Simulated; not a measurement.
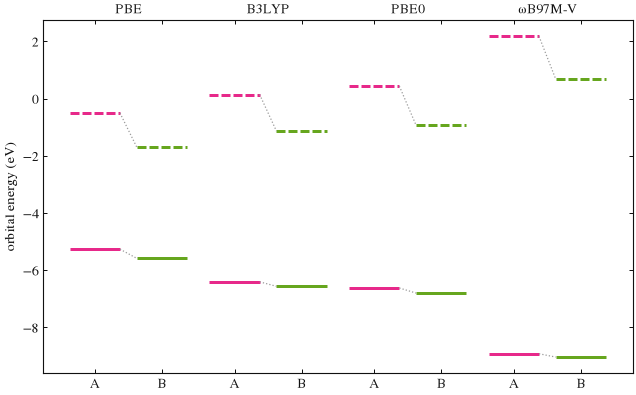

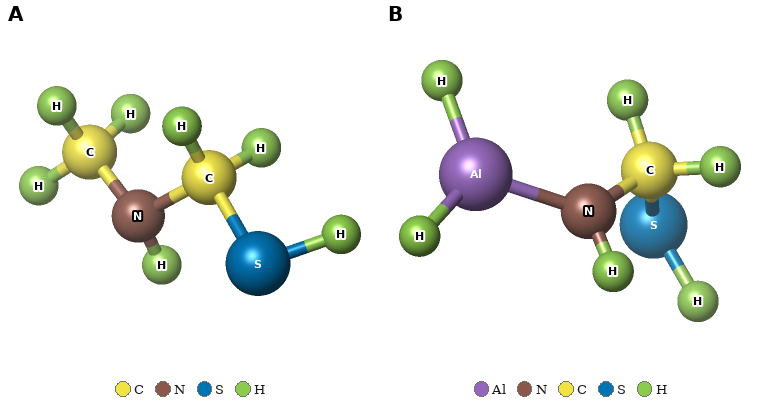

One change: A, C₂H₇NS (SMILES CNCS), becomes B, CH₆AlNS (SMILES [AlH2][NH]CS). CH₃ on N is replaced by AlH₂. HOMO (solid) and LUMO (dashed) computed in def2-TZVPP at PBE0-D4/def2-TZVP geometries, both minima by their frequencies, gas phase. Empty levels above zero depend strongly on the basis.

> What does the change do to HOMO and LUMO?

PBE: the HOMO falls by 0.32 eV, the LUMO falls by 1.19 eV, and the separation goes from 4.76 to 3.89 eV. B3LYP: the HOMO falls by 0.16 eV, the LUMO falls by 1.28 eV, and the separation goes from 6.55 to 5.43 eV. PBE0: the HOMO falls by 0.18 eV, the LUMO falls by 1.37 eV, and the separation goes from 7.06 to 5.86 eV. ωB97M-V: the HOMO falls by 0.12 eV, the LUMO falls by 1.50 eV, and the separation goes from 11.09 to 9.71 eV.

> Do the functionals agree on the effect?

They agree on the direction for both levels; the HOMO shift lies between −0.32 and −0.12 eV and the LUMO shift between −1.50 and −1.19 eV, while the separations themselves differ by up to 6.3 eV between functionals.

Caveats: one conformer of each flexible molecule.
